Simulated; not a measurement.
System: GeCl₂, space group P-1 (No. 2), 12 atoms in the cell.

```
Ge Cl
1.0
     4.09295    0.00000    0.00000
    -0.54326    6.92688    0.00000
    -0.40610   -0.05761   11.89709
Ge Cl
4 8
Cartesian
  0.1552 5.1155 8.8546
  2.8011 1.7291 8.9902
  2.9884 1.7538 3.0425
  0.3425 5.1402 2.9069
  0.3579 0.8095 10.4490
  2.6080 3.8051 10.3439
  2.5982 6.0344 7.3966
  0.3488 3.0375 7.5011
  2.7857 6.0597 1.4480
  0.5356 3.0642 1.5531
  0.5454 0.8349 4.5005
  2.7947 3.8318 4.3960
```

Computed with an electronic-structure code: DFT PBE+D3(BJ), scalar-relativistic, plane waves, PAW, no spin polarisation, 6×4×2 k mesh, 420 eV cutoff, Gaussian smearing of 0.02 eV.

What will the band structure look like? The path is Γ–X|Y–Γ–Z|R2–Γ–T2|U2–Γ–V2.

The bands leave a gap. The gap along this path is 2.75 eV and indirect, from the valence-band top at Z to the conduction-band bottom at Γ; the smallest direct gap is 3.19 eV, between Γ and V2. The top valence level at Z is a single band, not degenerate (spin aside). The top valence band spans 0.5 eV and the lowest conduction band 1.1 eV. The direct gaps are 3.31 eV at V2 and 3.20 eV at Γ.

The structure is an invented one, so it need not be a known or stable phase.

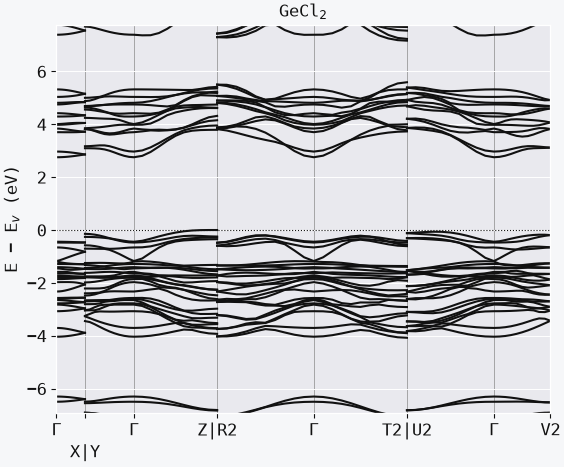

Band structure. Energies are counted from the top of the valence band.

Run time: the PBE+D3(BJ) single point behind this (12 atoms in its input) took 29 s of wall time on 4 threads of Intel Xeon 6975P-C (Granite Rapids), with a peak memory of 1.8 GiB. Command: `dft run input.yaml --threads 4 --pin off --max-ram 8192MiB --backend cpu --events-out ev --progress --plain --runs-dir out`. The host was shared with other jobs. The program was a development build.
